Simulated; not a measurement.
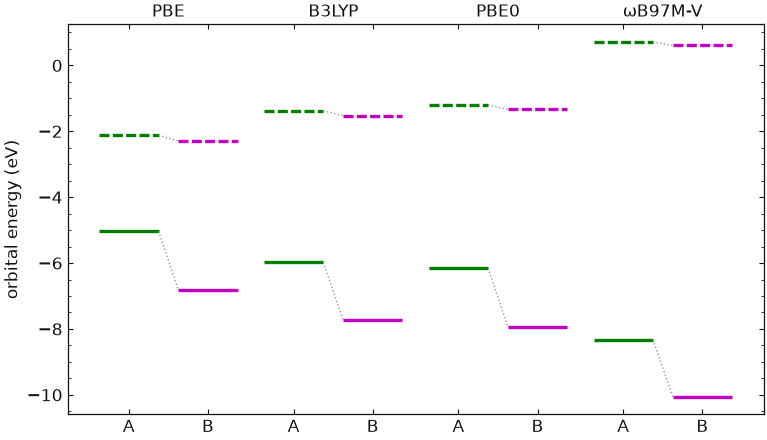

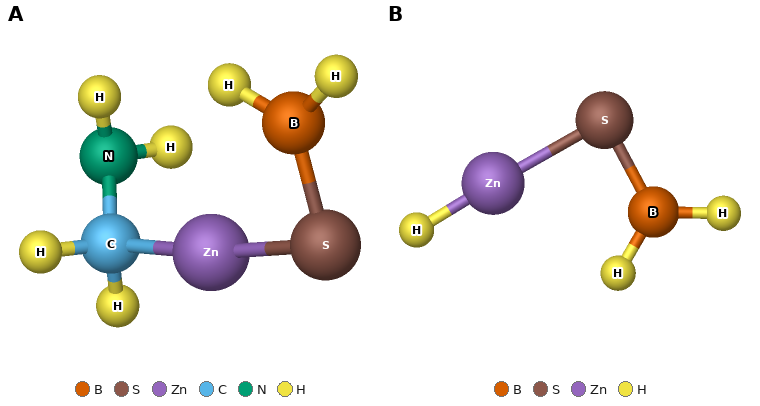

One change: A, CH₆BNSZn (SMILES B[S][Zn][CH2]N), becomes B, ZnBH₃S (SMILES B[S][ZnH]). CH₄N (bound through C) on Zn is replaced by H. HOMO (solid) and LUMO (dashed) computed in def2-TZVPP at PBE0-D4/def2-TZVP geometries, both minima by their frequencies, gas phase. Empty levels above zero depend strongly on the basis.

**What does the change do to HOMO and LUMO?**

PBE: the HOMO falls by 1.78 eV, the LUMO falls by 0.18 eV, and the separation goes from 2.92 to 4.51 eV. B3LYP: the HOMO falls by 1.76 eV, the LUMO falls by 0.15 eV, and the separation goes from 4.60 to 6.22 eV. PBE0: the HOMO falls by 1.79 eV, the LUMO falls by 0.14 eV, and the separation goes from 4.95 to 6.61 eV. ωB97M-V: the HOMO falls by 1.73 eV, the LUMO falls by 0.10 eV, and the separation goes from 9.04 to 10.66 eV.

**Do the functionals agree on the effect?**

They agree on the direction for both levels; the HOMO shift lies between −1.79 and −1.73 eV and the LUMO shift between −0.18 and −0.10 eV, while the separations themselves differ by up to 6.1 eV between functionals.

Known limits of this run: one conformer of each flexible molecule.
